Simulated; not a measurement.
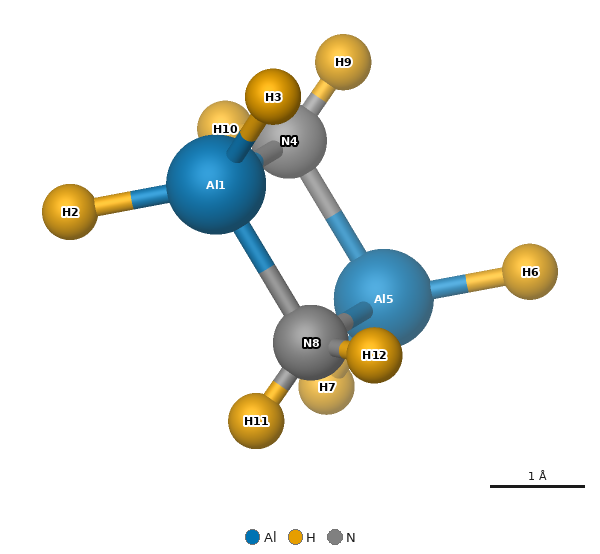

*The structure (ball-and-stick view, seen at a tilt; atoms are numbered from 1 in the order of the input). Sticks mark near contacts.*

## Run report: Al2N2H8, single-point calculation

System: Al2N2H8.
Method: RKS M06-2X/def2-SVPD.

The geometry comes from this level: PBE0-D4/def2-SVP.

The input
```yaml
crystal:
  periodic: [false, false, false]
  atoms:
    - {symbol: Al, position_ang: [-0.342905, -0.897379, 1.050091]}
    - {symbol: H, position_ang: [-1.749649, -1.645609, 0.971280]}
    - {symbol: H, position_ang: [0.697612, -1.103505, 2.241473]}
    - {symbol: N, position_ang: [-0.579903, 1.024110, 0.686736]}
    - {symbol: Al, position_ang: [0.344950, 0.897832, -1.049012]}
    - {symbol: H, position_ang: [1.751385, 1.646750, -0.973797]}
    - {symbol: H, position_ang: [-0.698345, 1.102648, -2.238353]}
    - {symbol: N, position_ang: [0.581333, -1.023852, -0.686020]}
    - {symbol: H, position_ang: [-0.128741, 1.641914, 1.362872]}
    - {symbol: H, position_ang: [-1.552320, 1.329486, 0.628398]}
    - {symbol: H, position_ang: [0.124001, -1.638829, -1.360736]}
    - {symbol: H, position_ang: [1.552583, -1.333566, -0.632922]}
basis:
  gaussian: {orbitals: def2-SVPD, point_charges: [{charge: 1.00, position_ang: [4.815, -0.641, 0.861]}]}
hamiltonian: {xc: {name: M06-2X}, pseudopotentials: {relativity: none}}
scf: {omitted_lower_state_checks: [starts]}
```

Hardware: 4 threads of Arm Neoverse V2, 23 GiB of memory available, shared host.

Command:
```bash
dft run in.yaml --threads 4 --pin off --events-out ev --progress --plain --max-ram 3916MiB
```

Output
```
Error: YAML parse error: error: line 18 column 19: hamiltonian.xc: no functional is named "M06-2X"; the names, which are not case-sensitive, are SVWN5, SPW92, PBE, PBE0, PBEsol, revPBE, revPBE0, RPBE, rPW86-PBE, HSE06, wPBEh, LC-wPBE, HISS, HF, BLYP, B3LYP, B3LYP5, BHLYP, CAM-B3LYP, r2SCAN, r2SCANh, r2SCAN0, r2SCAN50, B97, wB97, wB97X, wB97X-V, B97M-V, wB97M-V, B2PLYP, B2GP-PLYP, PBE0-DH, PBE-QIDH
  --> <input>:18:19
   |
16 | basis:
17 |   gaussian: {orbitals: def2-SVPD, point_charges: [{charge: 1.00, position_ang: [4.8…
18 | hamiltonian: {xc: {name: M06-2X}, pseudopotentials: {relativity: none}}
   |                   ^ hamiltonian.xc: no functional is named "M06-2X"; the names, which are not case-sensitive, are SVWN5, SPW92, PBE, PBE0, PBEsol, revPBE, revPBE0, RPBE, rPW86-PBE, HSE06, wPBEh, LC-wPBE, HISS, HF, BLYP, B3LYP, B3LYP5, BHLYP, CAM-B3LYP, r2SCAN, r2SCANh, r2SCAN0, r2SCAN50, B97, wB97, wB97X, wB97X-V, B97M-V, wB97M-V, B2PLYP, B2GP-PLYP, PBE0-DH, PBE-QIDH
19 | scf: {omitted_lower_state_checks: [starts]}
   |
```

What the run reported

| quantity | value |
| --- | --- |
| outcome | refused by the program |

Diagnosis

A setting was made wrong on purpose: method. The program refused the input: “YAML parse error: error: line 18 column 19: hamiltonian.xc: no functional is named "M06-2X" …”

Cost: the run behind this (12 atoms in its input) lasted 0.05 s of wall time on 4 threads of Arm Neoverse V2. The machine was shared, and the program was a development build.
